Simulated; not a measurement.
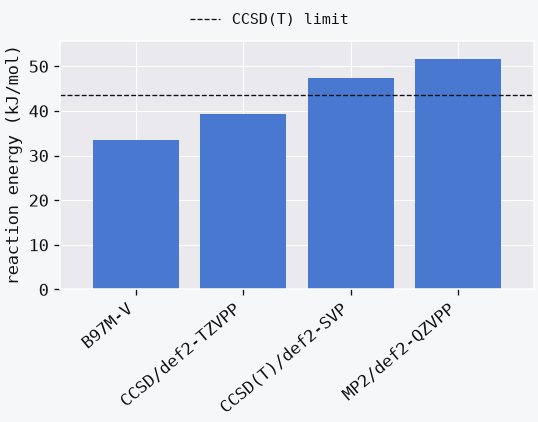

Electronic reaction energy of C₂H₇GaOS (C[O][Ga]([CH3])[SH]) + H₂ ([H][H]) → CH₅GaS ([CH3][GaH][SH]) + CH₄O (CO) (SMILES in brackets) at several levels (functionals in def2-TZVPP unless a basis is named), isolated molecules at PBE0-D4 triple-zeta geometries, minima by their frequencies, no zero-point or thermal terms. The line is frozen-core CCSD(T) at the basis limit (MP2 extrapolated from triple and quadruple zeta, plus CCSD(T) less MP2 in a smaller set). The distance of CCSD/def2-TZVPP, CCSD(T)/def2-SVP and MP2/def2-QZVPP to the limit includes basis error.

What range do the values span, the line included?

Answer. From 33.5 kJ/mol (B97M-V) to 51.5 kJ/mol (MP2/def2-QZVPP).

Which level comes closest to the line (CCSD(T) limit), and which misses most?

Answer. Closest CCSD(T)/def2-SVP (47.4 kJ/mol), against 43.6 kJ/mol; farthest B97M-V (33.5 kJ/mol).

Caveats: no scalar relativity up to krypton; outer-core shells are correlated without core-valence functions, which makes the correlated values less sure; one conformer of each flexible molecule.
